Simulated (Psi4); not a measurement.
## Geometry relaxation, with input and output: BH3 (part 1 of 4)

System: BH3, SMILES B.
Method: M06-L/6-311+G**, RKS (Psi4 1.11).

The geometry comes from this level: PBE0-D4/def2-TZVP.

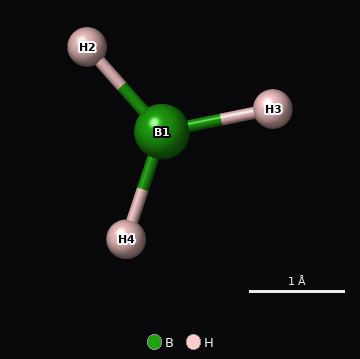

Figure 1. The input geometry (ball-and-stick view, seen on its broad side; atoms are numbered from 1 in the order of the input). Bond lengths as drawn: B–H 1.19 Å.

**Input file (bh3.py)**
```python
import psi4

psi4.set_memory(1600000000)
psi4.set_num_threads(1)
psi4.set_output_file('psi4.out', False)

geom = psi4.geometry("""
0 1
B      0.013900    -0.015100    -0.005100
H      0.982200     0.381700     0.568800
H     -0.276200    -1.171800     0.043000
H     -0.664400     0.744900    -0.626900
units angstrom
symmetry c1
""")

options = {'basis': '6-311+G**', 'puream': True, 'scf_type': 'pk', 'dft_radial_points': 150, 'dft_spherical_points': 974, 'g_convergence': 'gau_tight', 'geom_maxiter': 50}
psi4.set_options(options)

e_tot, wfn = psi4.optimize('m06-l', return_wfn=True)
print('E =', round(e_tot, 9))
print(geom.to_string(dtype='xyz', units='Angstrom'))
```

Command:
```bash
python bh3.py
```

**The program's output**
```
Psi4 1.11 release

gradient() will perform analytic gradient computation.

   => Loading Basis Set <=

    Name: 6-311+G**
    Role: ORBITAL
    Keyword: BASIS

         ---------------------------------------------------------
                                   SCF
                              RKS Reference
                        1 Threads,   1525 MiB Core
         ---------------------------------------------------------

  ==> Geometry <==

    Molecular point group: c1
    Full point group: C1

    Geometry (in Angstrom), charge = 0, multiplicity = 1:

       Center              X                  Y                   Z               Mass
    ------------   -----------------  -----------------  -----------------  -----------------
         B            0.000007181934    -0.000007181934    -0.000014363868    11.009305360000
         H            0.968307181934     0.396792818066     0.573885636132     1.007825032230
         H           -0.290092818066    -1.156707181934     0.048085636132     1.007825032230
         H           -0.678292818066     0.759992818066    -0.621814363868     1.007825032230

  Running in c1 symmetry.

  Rotational constants: A =      7.82926  B =      7.82820  C =      3.91436 [cm^-1]
  Rotational constants: A = 234715.19328  B = 234683.61580  C = 117349.70254 [MHz]
  Nuclear repulsion =    7.418838234776623

  Charge       = 0
  Multiplicity = 1
  Electrons    = 8
  Nalpha       = 4
  Nbeta        = 4

  ==> Algorithm <==

  SCF Algorithm Type is PK.
  DIIS enabled.
  MOM disabled.
  Fractional occupation disabled.
  Guess Type is SAD.
  Energy threshold   = 1.00e-08
  Density threshold  = 1.00e-08
  Integral threshold = 1.00e-12

  ==> Primary Basis <==

  Basis Set: 6-311+G**
    Blend: 6-311+G**
    Number of shells: 22
    Number of basis functions: 40
    Number of Cartesian functions: 41
    Spherical Harmonics?: true
    Max angular momentum: 2

  ==> DFT Potential <==

   => LibXC <=

    Version 7.1.2

   => Composite Functional: M06-L <=

    M06-L Meta-GGA XC Functional

    Deriv               =              1
    GGA                 =           TRUE
    Meta                =           TRUE

    Exchange Hybrid     =          FALSE
    MP2 Hybrid          =          FALSE

   => Exchange Functionals <=

    1.0000   XC_MGGA_X_M06_L

   => Correlation Functionals <=

    1.0000   XC_MGGA_C_M06_L

   => LibXC Density Thresholds  <==

    XC_MGGA_C_M06_L:  1.00E-12
    XC_MGGA_X_M06_L:  1.00E-15

   => Molecular Quadrature <=

    Radial Scheme          =       TREUTLER
    Pruning Scheme         =           NONE
    Nuclear Scheme         =       TREUTLER

    Blocking Scheme        =         OCTREE
    BS radius alpha        =              1
    Pruning alpha          =              1
    Radial Points          =            150
    Spherical Points       =            974
    Total Points           =         567055
    Total Blocks           =           3950
    Max Points             =            256
    Max Functions          =             40
    Weights Tolerance      =       1.00E-15

  ==> Integral Setup <==

  Using in-core PK algorithm.
   Calculation information:
      Number of atoms:                   4
      Number of AO shells:              22
      Number of primitives:             37
      Number of atomic orbitals:        41
      Number of basis functions:        40

      Integral cutoff                 1.00e-12
      Number of threads:                 1

  Performing in-core PK
  Using 673220 doubles for integral storage.
  We computed 32131 shell quartets total.
  Whereas there are 32131 unique shell quartets.

  ==> DiskJK: Disk-Based J/K Matrices <==

    J tasked:                  Yes
    K tasked:                   No
    wK tasked:                  No
    Memory [MiB]:               19
    Schwarz Cutoff:          1E-12

  Cached 50.0% of DFT collocation blocks in 0.798 [GiB].

  Minimum eigenvalue in the overlap matrix is 1.3071857035E-02.
  Reciprocal condition number of the overlap matrix is 2.3920698547E-03.
    Using symmetric orthogonalization.

  ==> Pre-Iterations <==

  SCF Guess: Superposition of Atomic Densities via on-the-fly atomic UHF (no occupation information).

   -------------------------
    Irrep   Nso     Nmo
   -------------------------
     A         40      40
   -------------------------
    Total      40      40
   -------------------------

  ==> Iterations <==

                        Total Energy        Delta E     RMS |[F,P]|

   @RKS iter SAD:   -26.06565306807918   -2.60657e+01   0.00000e+00
   @RKS iter   1:   -26.54308169602557   -4.77429e-01   7.51077e-03 DIIS/ADIIS
   @RKS iter   2:   -26.56074153836446   -1.76598e-02   7.11980e-03 DIIS/ADIIS
   @RKS iter   3:   -26.61105138859866   -5.03099e-02   4.28241e-04 DIIS/ADIIS
   @RKS iter   4:   -26.61116180201791   -1.10413e-04   3.90683e-05 DIIS
   @RKS iter   5:   -26.61116332159307   -1.51958e-06   8.99587e-06 DIIS
   @RKS iter   6:   -26.61116338683858   -6.52455e-08   1.49575e-06 DIIS
   @RKS iter   7:   -26.61116338907742   -2.23883e-09   8.97840e-08 DIIS
   @RKS iter   8:   -26.61116338908454   -7.12319e-12   8.09106e-09 DIIS
  Energy and wave function converged.

  ==> Post-Iterations <==

   Electrons on quadrature grid:
      Ntotal   =    8.0000000000 ; deviation = -4.121e-11

    Orbital Energies [Eh]
    ---------------------

    Doubly Occupied:

       1A     -6.668829     2A     -0.479560     3A     -0.323735
       4A     -0.323726

    Virtual:

       5A     -0.083733     6A      0.025331     7A      0.047333
       8A      0.047368     9A      0.058539    10A      0.127679
      11A      0.127686    12A      0.137905    13A      0.335100
      14A      0.335111    15A      0.391954    16A      0.421245
      17A      0.490395    18A      0.490406    19A      0.540493
      20A      0.733750    21A      0.733760    22A      1.049589
      23A      1.073551    24A      1.073592    25A      1.334392
      26A      1.563693    27A      1.761295    28A      1.761336
      29A      1.797746    30A      1.797793    31A      1.885388
      32A      2.016764    33A      2.016830    34A      2.177114
      35A      2.551328    36A      2.551350    37A      2.738181
      38A      2.738204    39A      2.822252    40A     14.509191

    Final Occupation by Irrep:
              A
    DOCC [     4 ]
    NA   [     4 ]
    NB   [     4 ]

  @RKS Final Energy:   -26.61116338908454

   => Energetics <=

    Nuclear Repulsion Energy =              7.4188382347766231
    One-Electron Energy =                 -49.0554851877777338
    Two-Electron Energy =                  20.1732335691327762
    DFT Exchange-Correlation Energy =      -5.1477500052162037
    Empirical Dispersion Energy =           0.0000000000000000
    VV10 Nonlocal Energy =                  0.0000000000000000
    Total Energy =                        -26.6111633890845383

Computation Completed

Properties will be evaluated at   0.000000,   0.000000,   0.000000 [a0]

Properties computed using the SCF density matrix

 Multipole Moments:

 ------------------------------------------------------------------------------------
     Multipole            Electronic (a.u.)      Nuclear  (a.u.)        Total (a.u.)
 ------------------------------------------------------------------------------------

 L = 1.  Multiply by 2.5417464519 to convert [e a0] to [Debye]
 Dipole X            :          0.0001122           -0.0000804            0.0000318
 Dipole Y            :         -0.0000941            0.0000804           -0.0000137
 Dipole Z            :         -0.0002354            0.0001608           -0.0000746
 Magnitude           :                                                    0.0000822

 ------------------------------------------------------------------------------------

	total time  =         14 seconds =       0.23 minutes

         ------------------------------------------------------------
                                   SCF GRAD
         ------------------------------------------------------------

  ==> Geometry <==

    Molecular point group: c1
    Full point group: C1

    Geometry (in Angstrom), charge = 0, multiplicity = 1:

       Center              X                  Y                   Z               Mass
    ------------   -----------------  -----------------  -----------------  -----------------
         B            0.000007181934    -0.000007181934    -0.000014363868    11.009305360000
         H            0.968307181934     0.396792818066     0.573885636132     1.007825032230
         H           -0.290092818066    -1.156707181934     0.048085636132     1.007825032230
         H           -0.678292818066     0.759992818066    -0.621814363868     1.007825032230

  Nuclear repulsion =    7.418838234776623

  ==> Basis Set <==

  Basis Set: 6-311+G**
    Blend: 6-311+G**
    Number of shells: 22
    Number of basis functions: 40
    Number of Cartesian functions: 41
    Spherical Harmonics?: true
    Max angular momentum: 2

  ==> DirectJKGrad: Integral-Direct SCF Gradients <==

    Gradient:                    1
    J tasked:                  Yes
    K tasked:                   No
    wK tasked:                  No
    Integrals threads:           1
    Schwarz Cutoff:          1E-12

   => Molecular Quadrature <=

    Radial Scheme          =       TREUTLER
    Pruning Scheme         =           NONE
    Nuclear Scheme         =       TREUTLER

    Blocking Scheme        =         OCTREE
    BS radius alpha        =              1
    Pruning alpha          =              1
    Radial Points          =            150
    Spherical Points       =            974
    Total Points           =         567055
    Total Blocks           =           3950
    Max Points             =            256
    Max Functions          =             40
    Weights Tolerance      =       1.00E-15

  -Total Gradient:
     Atom            X                  Y                   Z
    ------   -----------------  -----------------  -----------------
       1        0.000000341139     0.000002432657    -0.000022539321
       2        0.004203994925     0.001731879326     0.002496728801
       3       -0.001265751017    -0.005028951049     0.000213072631
       4       -0.002938654052     0.003295938551    -0.002687579029

	total time  =          2 seconds =       0.03 minutes

    			-----------------------------------------

    			 OPTKING 3.0: for geometry optimizations

    			        with contributions from

    			-----------------------------------------

	                            ===> Fragment 1 <==

	 Z (Atomic Numbers)          Masses                          Geom
	       5.000000            11.009305          0.00001357 -0.00001357 -0.00002714
	       1.000000             1.007825          1.82983538  0.74982975  1.08448668
	       1.000000             1.007825         -0.54819598 -2.18585978  0.09086868
	       1.000000             1.007825         -1.28178766  1.43617828 -1.17505885

	 - Coordinate -           - BOHR/RAD -       - ANG/DEG -
	 R(1,2)           =         2.255368           1.193489
	 R(1,3)           =         2.255376           1.193493
	 R(1,4)           =         2.255296           1.193451
	 B(2,1,3)         =         2.094449         120.003116
	 B(2,1,4)         =         2.094310         119.995137
	 B(3,1,4)         =         2.094426         120.001746
	 O(2,1,3,4)       =        -0.000197          -0.011309
	 O(3,1,2,4)       =         0.000197           0.011308
	 O(4,1,2,3)       =        -0.000197          -0.011309

	        --- Internal Coordinate Step in ANG or DEG, aJ/ANG or AJ/DEG ---
	-------------------------------------------------------------------------------
	           Coordinate      Previous         Force          Change          New
	           ----------      --------        ------          ------        ------
	               R(1,2)       1.19349       -0.04274       -0.01090       1.18259
	               R(1,3)       1.19349       -0.04276       -0.01091       1.18258
	               R(1,4)       1.19345       -0.04259       -0.01086       1.18259
	             B(2,1,3)     120.00312       -0.00000       -0.00216     120.00096
	             B(2,1,4)     119.99514        0.00000        0.00269     119.99782
	             B(3,1,4)     120.00175       -0.00000       -0.00083     120.00091
	           O(2,1,3,4)      -0.01131        0.00000        0.18612       0.17481
	           O(3,1,2,4)       0.01131       -0.00000       -0.18611      -0.17480
	           O(4,1,2,3)      -0.01131        0.00000        0.18612       0.17481
	-------------------------------------------------------------------------------

	                                 ==> Convergence Check <==

	Measures of convergence in internal coordinates in au.

	Criteria marked as inactive (o), active & met (*), and active & unmet ( ).

	----------------------------------------------------------------------------------------------~
	   Step    Total Energy     Delta E     Max Force     RMS Force      Max Disp      RMS Disp   ~
	----------------------------------------------------------------------------------------------~
	  Convergence Criteria              o    1.50e-05 *    1.00e-05 *    6.00e-05 *    4.00e-05 *~
	----------------------------------------------------------------------------------------------~
	     1     -26.61116339   -2.66e+01 o    5.19e-03      2.99e-03      2.06e-02      1.20e-02    ~
	----------------------------------------------------------------------------------------------

Next Geometry in Ang
	Fragment 1 (Ang)

	    B  -0.0005192794   0.0001635971   0.0007711542
	    H   0.9596505712   0.3930869474   0.5683962856
	    H  -0.2872514385  -1.1461858873   0.0473935311
	    H  -0.6719511255   0.7530066150  -0.6164184264

    Structure for next step:
    Molecular point group: c1
    Full point group: C1

    Geometry (in Angstrom), charge = 0, multiplicity = 1:

    B           -0.000144058498     0.000041879005     0.000211297677
    H            0.960025792130     0.392965229366     0.567836429116
    H           -0.286876217552    -1.146307605320     0.046833674656
    H           -0.671575904602     0.752884896984    -0.616978282839

gradient() will perform analytic gradient computation.

  ==> Geometry <==

    Molecular point group: c1
    Full point group: C1

    Geometry (in Angstrom), charge = 0, multiplicity = 1:

       Center              X                  Y                   Z               Mass
    ------------   -----------------  -----------------  -----------------  -----------------
         B           -0.000144058498     0.000041879005     0.000211297677    11.009305360000
         H            0.960025792130     0.392965229366     0.567836429116     1.007825032230
         H           -0.286876217552    -1.146307605320     0.046833674656     1.007825032230
         H           -0.671575904602     0.752884896984    -0.616978282839     1.007825032230

  Running in c1 symmetry.

  Rotational constants: A =      7.97374  B =      7.97344  C =      3.98680 [cm^-1]
  Rotational constants: A = 239046.60338  B = 239037.58600  C = 119521.24126 [MHz]
  Nuclear repulsion =    7.487162373324066

  Charge       = 0
  Multiplicity = 1
  Electrons    = 8
  Nalpha       = 4
  Nbeta        = 4

  ==> Algorithm <==

  SCF Algorithm Type is PK.
  DIIS enabled.
  MOM disabled.
  Fractional occupation disabled.
  Guess Type is READ.
  Energy threshold   = 1.00e-08
  Density threshold  = 1.00e-08
  Integral threshold = 1.00e-12

   => Molecular Quadrature <=

    Radial Scheme          =       TREUTLER
    Pruning Scheme         =           NONE
    Nuclear Scheme         =       TREUTLER

    Blocking Scheme        =         OCTREE
    BS radius alpha        =              1
    Pruning alpha          =              1
    Radial Points          =            150
    Spherical Points       =            974
    Total Points           =         566795
    Total Blocks           =           3917
    Max Points             =            256
    Max Functions          =             40
    Weights Tolerance      =       1.00E-15

   => Loading Basis Set <=

    Name: 6-311+G**
    Role: ORBITAL
    Keyword: BASIS

  Reading orbitals from file scr/psi4.default.619672.180.npy, no projection.

  ==> DiskJK: Disk-Based J/K Matrices <==

    J tasked:                  Yes
    K tasked:                   No
    wK tasked:                  No
    Memory [MiB]:               19
    Schwarz Cutoff:          1E-12

  Cached 50.0% of DFT collocation blocks in 0.803 [GiB].

  Minimum eigenvalue in the overlap matrix is 1.2550061201E-02.
  Reciprocal condition number of the overlap matrix is 2.2840501866E-03.
    Using symmetric orthogonalization.

  ==> Pre-Iterations <==

  SCF Guess: Orbitals guess was supplied from a previous computation.

   -------------------------------------------------------
    Irrep   Nso     Nmo     Nalpha   Nbeta   Ndocc  Nsocc
   -------------------------------------------------------
     A         40      40       4       4       4       0
   -------------------------------------------------------
    Total      40      40       4       4       4       0
   -------------------------------------------------------

  ==> Iterations <==

                        Total Energy        Delta E     RMS |[F,P]|
```

Run time: the Psi4 run behind this (4 atoms in its input) took 72 s of wall time on one thread of Intel Xeon Platinum 8488C (Sapphire Rapids). The host was shared with other jobs, which can slow a run.
